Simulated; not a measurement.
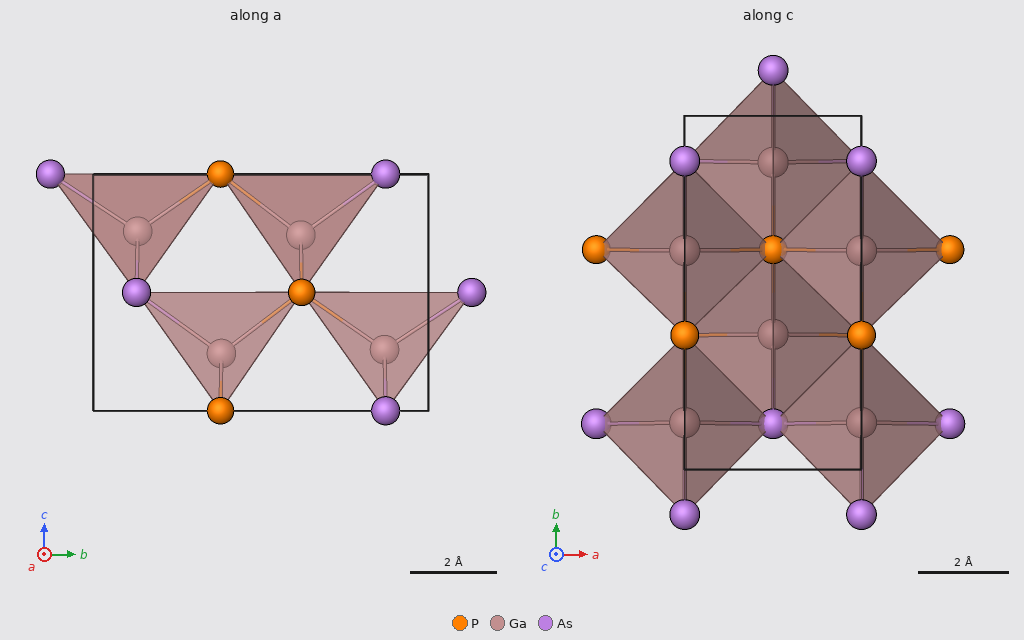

The figure gives a polyhedral picture of the atoms, viewed along the a axis and along the c axis. The lines enclose the conventional unit cell; boundary atoms appear with their images. Some atoms of the next cells are drawn as well.

Ga2AsP, space group Pmn2_1 (No. 31), a = 3.93 Å, b = 7.86 Å, c = 5.55 Å, α = 90.00°, β = 90.00°, γ = 90.00°.

Calculation details: difference of finished runs, DFT, PBE with spin-orbit coupling, plane waves, PAW; plane-wave cutoff 420 eV.

Question: Does it come out as a metal, or with a gap?

Answer: A semiconductor at this level, with a gap of 1.01 eV.

The cell started as a structure type filled with these elements by a generator (whether the compound takes this form wasn't checked). Earlier steps of the study, as a rule a relaxation of our own, may have changed the cell and positions, so they can lie some per cent off the listed ones. It was run through an electronic-structure code as a DFT input.
